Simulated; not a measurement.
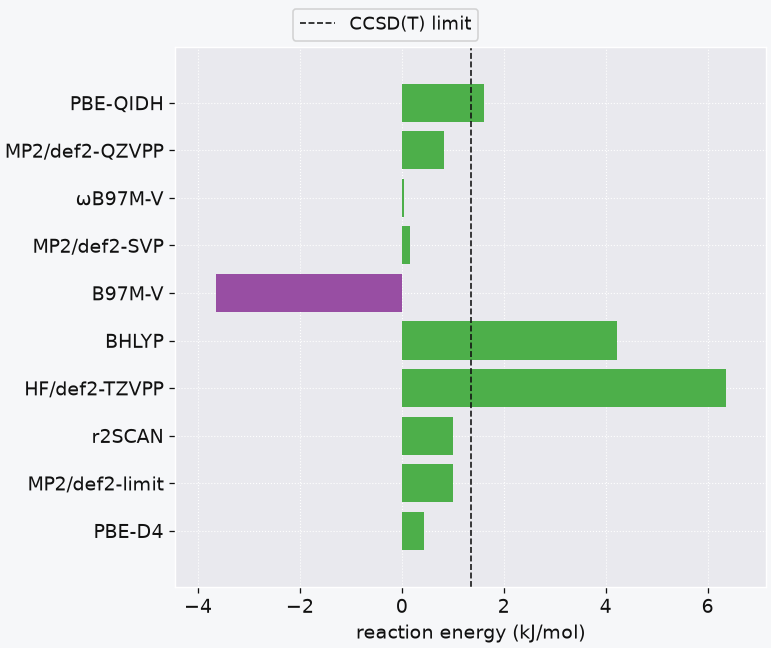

Electronic reaction energy of AlH₂SeF ([F][AlH][SeH]) + SiH₄S ([SiH3]S) → AlSiH₄SF ([F][AlH][S][SiH3]) + H₂Se ([SeH2]) (SMILES in brackets) at several levels (functionals in def2-TZVPP unless a basis is named), isolated molecules at PBE0-D4 triple-zeta geometries, minima by their frequencies, no zero-point or thermal terms. The line is frozen-core CCSD(T) at the basis limit (MP2 extrapolated from triple and quadruple zeta, plus CCSD(T) less MP2 in a smaller set). PBE-QIDH holds a correlation term that converges slowly with the basis, so part of the distance to the limit is basis error. No dispersion term is added to PBE-QIDH, BHLYP and r2SCAN. The distance of MP2/def2-QZVPP and MP2/def2-SVP to the limit includes basis error.

> What range do the values span, the line included?

From −3.7 kJ/mol (B97M-V) to 6.4 kJ/mol (HF/def2-TZVPP).

> Give the values.

```
         level  kJ/mol  less CCSD(T) limit
      PBE-QIDH     1.6                 0.2
MP2/def2-QZVPP     0.8                −0.5
       ωB97M-V     0.1                −1.3
  MP2/def2-SVP     0.2                −1.2
        B97M-V    −3.7                −5.0
         BHLYP     4.2                 2.9
 HF/def2-TZVPP     6.4                 5.0
        r2SCAN     1.0                −0.4
MP2/def2-limit     1.0                −0.4
        PBE-D4     0.4                −0.9
 CCSD(T) limit     1.4                 0.0
```

Known limits of this run: no scalar relativity up to krypton; outer-core shells are correlated without core-valence functions, which makes the correlated values less sure; one conformer of each flexible molecule.
